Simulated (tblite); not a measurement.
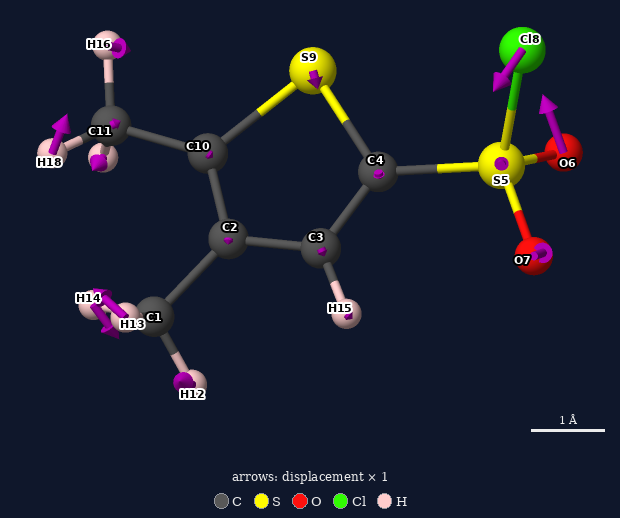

A relaxation of C₆H₇ClO₂S₂. The starting structure is drawn; purple arrows show the displacements, at their true length. The two geometries are superimposed by the best rigid fit.

A ball-and-stick model, seen at a tilt.

These are results of tblite 0.8.0, GFN2-xTB geometry optimisation, gas phase, not measurements. 

What happened in the run?

The atom that moves furthest after the best rigid fit is an O atom (0.87 Å). By element the largest moves are O 0.87 Å, H 0.79 Å, Cl 0.78 Å, S 0.27 Å, C 0.15 Å. Near-neighbour distances that change, for instance: C–S 1.883 → 1.710 Å, C–S 1.856 → 1.734 Å, O–S 1.522 → 1.425 Å, O–S 1.492 → 1.425 Å. Among the angles between lasting bonds that change: O–S–O 106.9° → 120.1°, C–S–Cl 109.9° → 101.2°, C–S–C 84.0° → 90.2°. Groups turn about C–C by about 40°, C–S by about 30°, C–C by about 25°. The energy falls by 123.1 kJ/mol in 149 geometry steps.
